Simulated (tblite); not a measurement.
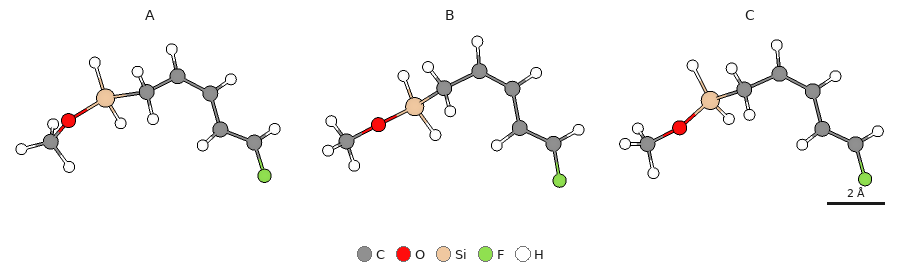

3 geometries from one relaxation of C₆H₁₁FOSi, in shuffled order. A ball-and-stick model, seen face on.

Theory: GFN2-xTB geometry optimisation, gas phase in tblite. 

Order the frames from highest to lowest energy.

Answer. A, C, B. They are steps 0, 40, 132, at +0.836 eV, +0.041 eV relative to the last. The largest move after the best rigid fit is that of an H atom, 0.89 Å. Largest moves by element: H 0.89 Å, Si 0.55 Å, O 0.50 Å, F 0.44 Å, C 0.32 Å. Among the contacts that change: O–Si 1.710 → 1.620 Å, C–H 1.127 → 1.089 Å, C–C 1.459 → 1.441 Å, C–C 1.320 → 1.337 Å. Bond angles that change, for instance: C–O–Si 106.0° → 128.2°, O–Si–C 111.3° → 102.1°, C–Si–H 103.8° → 111.4°. Among other motions, groups turn about O–Si by about 30°, C–C by about 30°, C–O by about 20°. After 132 geometry steps the energy has fallen by 0.836 eV.

Time and hardware: the GFN2-xTB geometry optimisation behind this (20 atoms in its input) took 1.9 s of wall time on one thread of Arm Neoverse N1, with a peak memory of 0.18 GiB. The host was shared with other jobs.
